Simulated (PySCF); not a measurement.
Consider C₂H₉OP₃.

Input file:

```
{"job": {"kind": "nmr", "xc": "PBE0", "basis": "pcSseg-1"}, "charge": 0, "multiplicity": 1}
C     -1.725056    -0.574017     0.300592
P     -0.544917     0.036209    -0.964008
O     -1.022469    -0.151154    -2.342722
P     -0.057374     2.089710    -0.387971
C      1.043412    -0.833568    -0.584856
P      2.007512     0.251443     0.563618
H     -2.655375    -0.022141     0.174074
H     -1.915954    -1.628794     0.109224
H     -1.345213    -0.430101     1.308389
H     -1.192561     2.558418    -1.051353
H      0.731519     2.215344    -1.529363
H      0.859719    -1.830695    -0.179662
H      1.583585    -0.928977    -1.531579
H      2.972570    -0.707285     0.885059
H      1.256188    -0.036403     1.702991
```

Run with:

```sh
OMP_NUM_THREADS=1 python probes_run.py task.json out
```

Geometry: GFN2-xTB.

These are results of PySCF, PBE0/pcSseg-1, SCF density, gas phase, non-relativistic, not measurements.

Q: Predict the electron density and electron localisation function between the atoms.

A: P–P (2.19 Å): ρ at the midpoint is about 0.89 e/Å³; the ELF peaks at about 0.95 between the atoms: a covalent bond.
P–H (1.40 Å): the density is about 1.1 e/Å³ at the midpoint; the ELF climbs to about 1 towards the hydrogen, as it does in any bond to H.

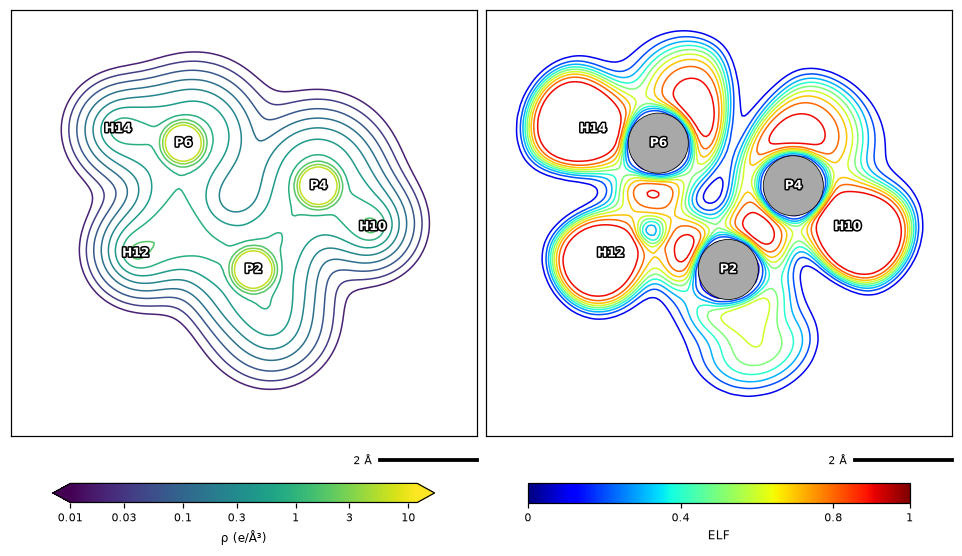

Computed electron density and electron localisation function on the plane of atoms P2, P4 and H10, in this order. Grey discs cover the atomic cores in the ELF map. 

The PBE0/pcSseg-1 NMR shielding run behind this (15 atoms in its input) took 82 s of wall time on one thread (processor not recorded).
